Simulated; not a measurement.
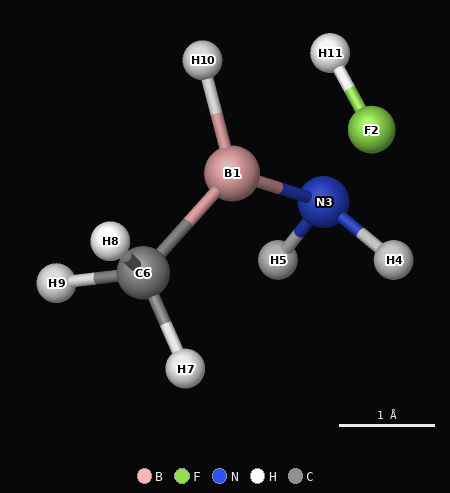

**Figure 1.** The starting structure (ball-and-stick view, seen at a tilt; atoms are numbered from 1 in the order of the input). Bond lengths as drawn: B–C 1.58 Å, B–H 1.24 Å, B–N 1.49 Å, C–H 1.10 to 1.11 Å, F–H 0.96 Å and H–N 1.03 Å.

**Run report: CH7BFN, molecular dynamics (part 1 of 3)**

CH7BFN, computed with RKS PBE/6-31G*.

It belongs to a series of runs on one base structure; here: dynamics from the highest image of the converged band. Figures and captions count atoms from 1; the log counts them from 0 in places.

### Input
```yaml
crystal:
  periodic: [false, false, false]
  atoms:
    - { symbol: B, position_ang: [0.095505, 0.621633, -0.312826] }
    - { symbol: F, position_ang: [0.037195, 0.060601, 1.761565] }
    - { symbol: "N", position_ang: [1.42899, 0.035193, -0.608786] }
    - { symbol: H, position_ang: [1.460519, -0.911012, -0.201842] }
    - { symbol: H, position_ang: [1.4719, -0.145169, -1.623961] }
    - { symbol: C, position_ang: [-1.288421, 0.100297, -0.865234] }
    - { symbol: H, position_ang: [-1.329791, -0.994315, -1.007296] }
    - { symbol: H, position_ang: [-2.153258, 0.417707, -0.257193] }
    - { symbol: H, position_ang: [-1.43686, 0.557518, -1.866425] }
    - { symbol: H, position_ang: [0.103103, 1.775537, 0.13784] }
    - { symbol: H, position_ang: [0.17032, 1.007508, 1.687657] }
basis:
  gaussian: { orbitals: "6-31G*" }
hamiltonian:
  xc: pbe
md:
  timestep: 0.5
  n_steps: 200
  ensemble: nve
  temperature: 100.0
  initial_velocities: maxwell_boltzmann
  seed: 7551
```

Machine: 1 thread of Arm Neoverse V2, 24 GiB of memory available, shared host.

Launch command:
```bash
dft run input.yaml --threads 1 --pin off --max-ram 2048MiB --backend cpu --events-out ev --progress --plain --runs-dir out
```

### Output
```
Engine: dft, aarch64-unknown-linux-gnu
Functional definition: PBE
  parameter kappa = 0.804
  parameter beta = 0.06672455060314922
  exchange = pbe_x(kappa = kappa, mu = beta*pi^2/3)
  correlation = pbe_c(beta = beta)
936 factors; their error is unknown
mean field evaluation 1: about -6015.4910 eV, gradient 7.3e1 eV
mean field evaluation 2: about -5970.3820 eV, gradient 1.3e2 eV
mean field evaluation 4: about -6026.3009 eV, gradient 1.0e1 eV
mean field evaluation 8: about -6026.5466 eV, gradient 1.1e-1 eV
mean field evaluation 16: about -6026.4849 eV, gradient 3.3e-4 eV
mean field -6026.48486080 eV, -221.4692337362 hartree, gradient 2.3e-5 eV, S^2 0.000000; 0 other end points of the search recorded, 0 dependent functions left out
the calculation of the forces begins
reference -6026.48488278 eV, -221.4692345441 hartree; 17, 17 occupied and 57, 57 virtual orbitals, 936 factors
md step     0: t =     0.00 fs  T =   100.0 K  F+E_penalty+E_count = -6026.48486080 eV  E_kin = 0.116334 eV  conserved = -6026.36852680 eV  (28 SCF iters)
these checks for a lower state are left out or cut short: starts, cluster_reference, orbital_swaps, neighbouring_geometries, increment
936 factors; their error is unknown
mean field -6026.48002929 eV, -221.4690561815 hartree, gradient 1.3e-5 eV, S^2 0.000000; 0 other end points of the search recorded, 0 dependent functions left out
the calculation of the forces begins
reference -6026.48005127 eV, -221.4690569892 hartree; 17, 17 occupied and 57, 57 virtual orbitals, 936 factors
md step     1: t =     0.50 fs  T =    95.9 K  F+E_penalty+E_count = -6026.48002929 eV  E_kin = 0.111600 eV  conserved = -6026.36842888 eV  (30 SCF iters)
[... from here on the SCF iterations and repeated set-up lines of each step are left out, up to the last step ...]
md step     2: t =     1.00 fs  T =    85.0 K  F+E_penalty+E_count = -6026.46705066 eV  E_kin = 0.098886 eV  conserved = -6026.36816425 eV  (30 SCF iters)
md step     3: t =     1.50 fs  T =    70.7 K  F+E_penalty+E_count = -6026.45009423 eV  E_kin = 0.082273 eV  conserved = -6026.36782106 eV  (30 SCF iters)
md step     4: t =     2.00 fs  T =    57.6 K  F+E_penalty+E_count = -6026.43454554 eV  E_kin = 0.067027 eV  conserved = -6026.36751880 eV  (30 SCF iters)
md step     5: t =     2.50 fs  T =    49.7 K  F+E_penalty+E_count = -6026.42513166 eV  E_kin = 0.057764 eV  conserved = -6026.36736787 eV  (30 SCF iters)
md step     6: t =     3.00 fs  T =    48.8 K  F+E_penalty+E_count = -6026.42421040 eV  E_kin = 0.056788 eV  conserved = -6026.36742285 eV  (30 SCF iters)
md step     7: t =     3.50 fs  T =    54.4 K  F+E_penalty+E_count = -6026.43093027 eV  E_kin = 0.063273 eV  conserved = -6026.36765682 eV  (30 SCF iters)
md step     8: t =     4.00 fs  T =    63.3 K  F+E_penalty+E_count = -6026.44164555 eV  E_kin = 0.073671 eV  conserved = -6026.36797480 eV  (29 SCF iters)
md step     9: t =     4.50 fs  T =    71.5 K  F+E_penalty+E_count = -6026.45138521 eV  E_kin = 0.083129 eV  conserved = -6026.36825664 eV  (30 SCF iters)
md step    10: t =     5.00 fs  T =    75.1 K  F+E_penalty+E_count = -6026.45573008 eV  E_kin = 0.087328 eV  conserved = -6026.36840185 eV  (30 SCF iters)
md step    11: t =     5.50 fs  T =    72.2 K  F+E_penalty+E_count = -6026.45239936 eV  E_kin = 0.084040 eV  conserved = -6026.36835914 eV  (30 SCF iters)
md step    12: t =     6.00 fs  T =    63.5 K  F+E_penalty+E_count = -6026.44206035 eV  E_kin = 0.073918 eV  conserved = -6026.36814191 eV  (30 SCF iters)
md step    13: t =     6.50 fs  T =    51.8 K  F+E_penalty+E_count = -6026.42810698 eV  E_kin = 0.060277 eV  conserved = -6026.36783023 eV  (29 SCF iters)
md step    14: t =     7.00 fs  T =    41.1 K  F+E_penalty+E_count = -6026.41539209 eV  E_kin = 0.047843 eV  conserved = -6026.36754897 eV  (30 SCF iters)
md step    15: t =     7.50 fs  T =    35.1 K  F+E_penalty+E_count = -6026.40828566 eV  E_kin = 0.040871 eV  conserved = -6026.36741464 eV  (30 SCF iters)
md step    16: t =     8.00 fs  T =    35.6 K  F+E_penalty+E_count = -6026.40888775 eV  E_kin = 0.041414 eV  conserved = -6026.36747356 eV  (30 SCF iters)
md step    17: t =     8.50 fs  T =    41.8 K  F+E_penalty+E_count = -6026.41631148 eV  E_kin = 0.048632 eV  conserved = -6026.36767910 eV  (29 SCF iters)
md step    18: t =     9.00 fs  T =    51.1 K  F+E_penalty+E_count = -6026.42736749 eV  E_kin = 0.059439 eV  conserved = -6026.36792889 eV  (29 SCF iters)
md step    19: t =     9.50 fs  T =    60.2 K  F+E_penalty+E_count = -6026.43811594 eV  E_kin = 0.069988 eV  conserved = -6026.36812783 eV  (30 SCF iters)
md step    20: t =    10.00 fs  T =    66.3 K  F+E_penalty+E_count = -6026.44535787 eV  E_kin = 0.077131 eV  conserved = -6026.36822690 eV  (30 SCF iters)
md step    21: t =    10.50 fs  T =    68.1 K  F+E_penalty+E_count = -6026.44745528 eV  E_kin = 0.079233 eV  conserved = -6026.36822215 eV  (30 SCF iters)
md step    22: t =    11.00 fs  T =    65.6 K  F+E_penalty+E_count = -6026.44445187 eV  E_kin = 0.076319 eV  conserved = -6026.36813261 eV  (30 SCF iters)
md step    23: t =    11.50 fs  T =    60.0 K  F+E_penalty+E_count = -6026.43779631 eV  E_kin = 0.069813 eV  conserved = -6026.36798354 eV  (30 SCF iters)
md step    24: t =    12.00 fs  T =    53.4 K  F+E_penalty+E_count = -6026.42991500 eV  E_kin = 0.062108 eV  conserved = -6026.36780703 eV  (30 SCF iters)
md step    25: t =    12.50 fs  T =    48.1 K  F+E_penalty+E_count = -6026.42365229 eV  E_kin = 0.056002 eV  conserved = -6026.36765037 eV  (30 SCF iters)
md step    26: t =    13.00 fs  T =    46.3 K  F+E_penalty+E_count = -6026.42148662 eV  E_kin = 0.053912 eV  conserved = -6026.36757441 eV  (30 SCF iters)
md step    27: t =    13.50 fs  T =    49.0 K  F+E_penalty+E_count = -6026.42458800 eV  E_kin = 0.056960 eV  conserved = -6026.36762787 eV  (30 SCF iters)
md step    28: t =    14.00 fs  T =    55.3 K  F+E_penalty+E_count = -6026.43210466 eV  E_kin = 0.064294 eV  conserved = -6026.36781061 eV  (30 SCF iters)
md step    29: t =    14.50 fs  T =    62.9 K  F+E_penalty+E_count = -6026.44120906 eV  E_kin = 0.073153 eV  conserved = -6026.36805592 eV  (30 SCF iters)
md step    30: t =    15.00 fs  T =    68.7 K  F+E_penalty+E_count = -6026.44813926 eV  E_kin = 0.079885 eV  conserved = -6026.36825429 eV  (30 SCF iters)
md step    31: t =    15.50 fs  T =    70.1 K  F+E_penalty+E_count = -6026.44986458 eV  E_kin = 0.081555 eV  conserved = -6026.36831005 eV  (30 SCF iters)
md step    32: t =    16.00 fs  T =    66.5 K  F+E_penalty+E_count = -6026.44552836 eV  E_kin = 0.077333 eV  conserved = -6026.36819586 eV  (30 SCF iters)
md step    33: t =    16.50 fs  T =    59.2 K  F+E_penalty+E_count = -6026.43685026 eV  E_kin = 0.068879 eV  conserved = -6026.36797172 eV  (30 SCF iters)
md step    34: t =    17.00 fs  T =    51.1 K  F+E_penalty+E_count = -6026.42721775 eV  E_kin = 0.059466 eV  conserved = -6026.36775134 eV  (30 SCF iters)
md step    35: t =    17.50 fs  T =    45.0 K  F+E_penalty+E_count = -6026.41997762 eV  E_kin = 0.052344 eV  conserved = -6026.36763321 eV  (30 SCF iters)
md step    36: t =    18.00 fs  T =    42.4 K  F+E_penalty+E_count = -6026.41694742 eV  E_kin = 0.049303 eV  conserved = -6026.36764444 eV  (30 SCF iters)
md step    37: t =    18.50 fs  T =    43.2 K  F+E_penalty+E_count = -6026.41797892 eV  E_kin = 0.050240 eV  conserved = -6026.36773855 eV  (30 SCF iters)
md step    38: t =    19.00 fs  T =    46.2 K  F+E_penalty+E_count = -6026.42161959 eV  E_kin = 0.053777 eV  conserved = -6026.36784305 eV  (28 SCF iters)
md step    39: t =    19.50 fs  T =    50.1 K  F+E_penalty+E_count = -6026.42619256 eV  E_kin = 0.058281 eV  conserved = -6026.36791118 eV  (30 SCF iters)
md step    40: t =    20.00 fs  T =    53.8 K  F+E_penalty+E_count = -6026.43053139 eV  E_kin = 0.062592 eV  conserved = -6026.36793943 eV  (30 SCF iters)
md step    41: t =    20.50 fs  T =    56.8 K  F+E_penalty+E_count = -6026.43408109 eV  E_kin = 0.066130 eV  conserved = -6026.36795129 eV  (30 SCF iters)
md step    42: t =    21.00 fs  T =    59.0 K  F+E_penalty+E_count = -6026.43658622 eV  E_kin = 0.068618 eV  conserved = -6026.36796846 eV  (30 SCF iters)
md step    43: t =    21.50 fs  T =    60.0 K  F+E_penalty+E_count = -6026.43778081 eV  E_kin = 0.069788 eV  conserved = -6026.36799264 eV  (30 SCF iters)
md step    44: t =    22.00 fs  T =    59.6 K  F+E_penalty+E_count = -6026.43735885 eV  E_kin = 0.069354 eV  conserved = -6026.36800508 eV  (30 SCF iters)
md step    45: t =    22.50 fs  T =    57.8 K  F+E_penalty+E_count = -6026.43523471 eV  E_kin = 0.067252 eV  conserved = -6026.36798229 eV  (30 SCF iters)
md step    46: t =    23.00 fs  T =    55.0 K  F+E_penalty+E_count = -6026.43186691 eV  E_kin = 0.063950 eV  conserved = -6026.36791736 eV  (30 SCF iters)
md step    47: t =    23.50 fs  T =    52.0 K  F+E_penalty+E_count = -6026.42833405 eV  E_kin = 0.060501 eV  conserved = -6026.36783296 eV  (30 SCF iters)
md step    48: t =    24.00 fs  T =    50.0 K  F+E_penalty+E_count = -6026.42597855 eV  E_kin = 0.058205 eV  conserved = -6026.36777380 eV  (30 SCF iters)
md step    49: t =    24.50 fs  T =    49.8 K  F+E_penalty+E_count = -6026.42574299 eV  E_kin = 0.057966 eV  conserved = -6026.36777695 eV  (30 SCF iters)
md step    50: t =    25.00 fs  T =    51.4 K  F+E_penalty+E_count = -6026.42763472 eV  E_kin = 0.059794 eV  conserved = -6026.36784047 eV  (30 SCF iters)
md step    51: t =    25.50 fs  T =    54.0 K  F+E_penalty+E_count = -6026.43076320 eV  E_kin = 0.062843 eV  conserved = -6026.36791990 eV  (30 SCF iters)
md step    52: t =    26.00 fs  T =    56.7 K  F+E_penalty+E_count = -6026.43398132 eV  E_kin = 0.066018 eV  conserved = -6026.36796375 eV  (30 SCF iters)
md step    53: t =    26.50 fs  T =    59.0 K  F+E_penalty+E_count = -6026.43662260 eV  E_kin = 0.068666 eV  conserved = -6026.36795710 eV  (30 SCF iters)
md step    54: t =    27.00 fs  T =    60.8 K  F+E_penalty+E_count = -6026.43871650 eV  E_kin = 0.070786 eV  conserved = -6026.36793084 eV  (29 SCF iters)
md step    55: t =    27.50 fs  T =    62.4 K  F+E_penalty+E_count = -6026.44055669 eV  E_kin = 0.072631 eV  conserved = -6026.36792615 eV  (29 SCF iters)
md step    56: t =    28.00 fs  T =    63.8 K  F+E_penalty+E_count = -6026.44212359 eV  E_kin = 0.074171 eV  conserved = -6026.36795244 eV  (29 SCF iters)
md step    57: t =    28.50 fs  T =    64.5 K  F+E_penalty+E_count = -6026.44295916 eV  E_kin = 0.074979 eV  conserved = -6026.36798030 eV  (27 SCF iters)
md step    58: t =    29.00 fs  T =    64.1 K  F+E_penalty+E_count = -6026.44259361 eV  E_kin = 0.074621 eV  conserved = -6026.36797264 eV  (29 SCF iters)
md step    59: t =    29.50 fs  T =    62.9 K  F+E_penalty+E_count = -6026.44109334 eV  E_kin = 0.073176 eV  conserved = -6026.36791686 eV  (30 SCF iters)
md step    60: t =    30.00 fs  T =    61.4 K  F+E_penalty+E_count = -6026.43925927 eV  E_kin = 0.071427 eV  conserved = -6026.36783186 eV  (30 SCF iters)
md step    61: t =    30.50 fs  T =    60.7 K  F+E_penalty+E_count = -6026.43835351 eV  E_kin = 0.070600 eV  conserved = -6026.36775312 eV  (30 SCF iters)
md step    62: t =    31.00 fs  T =    61.8 K  F+E_penalty+E_count = -6026.43956351 eV  E_kin = 0.071850 eV  conserved = -6026.36771354 eV  (30 SCF iters)
md step    63: t =    31.50 fs  T =    65.1 K  F+E_penalty+E_count = -6026.44349752 eV  E_kin = 0.075767 eV  conserved = -6026.36773011 eV  (30 SCF iters)
md step    64: t =    32.00 fs  T =    70.6 K  F+E_penalty+E_count = -6026.44991275 eV  E_kin = 0.082112 eV  conserved = -6026.36780109 eV  (29 SCF iters)
md step    65: t =    32.50 fs  T =    77.2 K  F+E_penalty+E_count = -6026.45774215 eV  E_kin = 0.089836 eV  conserved = -6026.36790627 eV  (29 SCF iters)
md step    66: t =    33.00 fs  T =    83.7 K  F+E_penalty+E_count = -6026.46540520 eV  E_kin = 0.097392 eV  conserved = -6026.36801279 eV  (29 SCF iters)
md step    67: t =    33.50 fs  T =    88.7 K  F+E_penalty+E_count = -6026.47131961 eV  E_kin = 0.103236 eV  conserved = -6026.36808343 eV  (29 SCF iters)
md step    68: t =    34.00 fs  T =    91.4 K  F+E_penalty+E_count = -6026.47447293 eV  E_kin = 0.106383 eV  conserved = -6026.36808968 eV  (28 SCF iters)
md step    69: t =    34.50 fs  T =    91.8 K  F+E_penalty+E_count = -6026.47485386 eV  E_kin = 0.106830 eV  conserved = -6026.36802406 eV  (28 SCF iters)
md step    70: t =    35.00 fs  T =    90.8 K  F+E_penalty+E_count = -6026.47355563 eV  E_kin = 0.105650 eV  conserved = -6026.36790541 eV  (29 SCF iters)
md step    71: t =    35.50 fs  T =    90.0 K  F+E_penalty+E_count = -6026.47247673 eV  E_kin = 0.104705 eV  conserved = -6026.36777209 eV  (29 SCF iters)
md step    72: t =    36.00 fs  T =    91.2 K  F+E_penalty+E_count = -6026.47371274 eV  E_kin = 0.106043 eV  conserved = -6026.36767007 eV  (29 SCF iters)
md step    73: t =    36.50 fs  T =    95.6 K  F+E_penalty+E_count = -6026.47883387 eV  E_kin = 0.111195 eV  conserved = -6026.36763905 eV  (29 SCF iters)
md step    74: t =    37.00 fs  T =   103.6 K  F+E_penalty+E_count = -6026.48826839 eV  E_kin = 0.120570 eV  conserved = -6026.36769858 eV  (29 SCF iters)
md step    75: t =    37.50 fs  T =   114.5 K  F+E_penalty+E_count = -6026.50102132 eV  E_kin = 0.133188 eV  conserved = -6026.36783320 eV  (29 SCF iters)
md step    76: t =    38.00 fs  T =   126.3 K  F+E_penalty+E_count = -6026.51494529 eV  E_kin = 0.146956 eV  conserved = -6026.36798942 eV  (28 SCF iters)
md step    77: t =    38.50 fs  T =   137.1 K  F+E_penalty+E_count = -6026.52758342 eV  E_kin = 0.159486 eV  conserved = -6026.36809763 eV  (29 SCF iters)
md step    78: t =    39.00 fs  T =   145.4 K  F+E_penalty+E_count = -6026.53724440 eV  E_kin = 0.169136 eV  conserved = -6026.36810878 eV  (29 SCF iters)
md step    79: t =    39.50 fs  T =   151.1 K  F+E_penalty+E_count = -6026.54376671 eV  E_kin = 0.175749 eV  conserved = -6026.36801774 eV  (28 SCF iters)
md step    80: t =    40.00 fs  T =   155.4 K  F+E_penalty+E_count = -6026.54861337 eV  E_kin = 0.180753 eV  conserved = -6026.36786000 eV  (29 SCF iters)
md step    81: t =    40.50 fs  T =   160.4 K  F+E_penalty+E_count = -6026.55433300 eV  E_kin = 0.186643 eV  conserved = -6026.36769034 eV  (29 SCF iters)
md step    82: t =    41.00 fs  T =   168.6 K  F+E_penalty+E_count = -6026.56370114 eV  E_kin = 0.196141 eV  conserved = -6026.36756055 eV  (29 SCF iters)
md step    83: t =    41.50 fs  T =   181.7 K  F+E_penalty+E_count = -6026.57888578 eV  E_kin = 0.211379 eV  conserved = -6026.36750660 eV  (29 SCF iters)
md step    84: t =    42.00 fs  T =   200.6 K  F+E_penalty+E_count = -6026.60085337 eV  E_kin = 0.233309 eV  conserved = -6026.36754435 eV  (29 SCF iters)
md step    85: t =    42.50 fs  T =   224.7 K  F+E_penalty+E_count = -6026.62909977 eV  E_kin = 0.261432 eV  conserved = -6026.36766812 eV  (29 SCF iters)
md step    86: t =    43.00 fs  T =   252.6 K  F+E_penalty+E_count = -6026.66172844 eV  E_kin = 0.293877 eV  conserved = -6026.36785158 eV  (29 SCF iters)
md step    87: t =    43.50 fs  T =   281.8 K  F+E_penalty+E_count = -6026.69588030 eV  E_kin = 0.327834 eV  conserved = -6026.36804628 eV  (30 SCF iters)
md step    88: t =    44.00 fs  T =   309.7 K  F+E_penalty+E_count = -6026.72850955 eV  E_kin = 0.360322 eV  conserved = -6026.36818715 eV  (30 SCF iters)
```

Cost: the PBE/6-31G* dynamics run behind this (11 atoms in its input) needed 6 min on one thread of Arm Neoverse V2. The machine was shared with other jobs. The program was a development build.
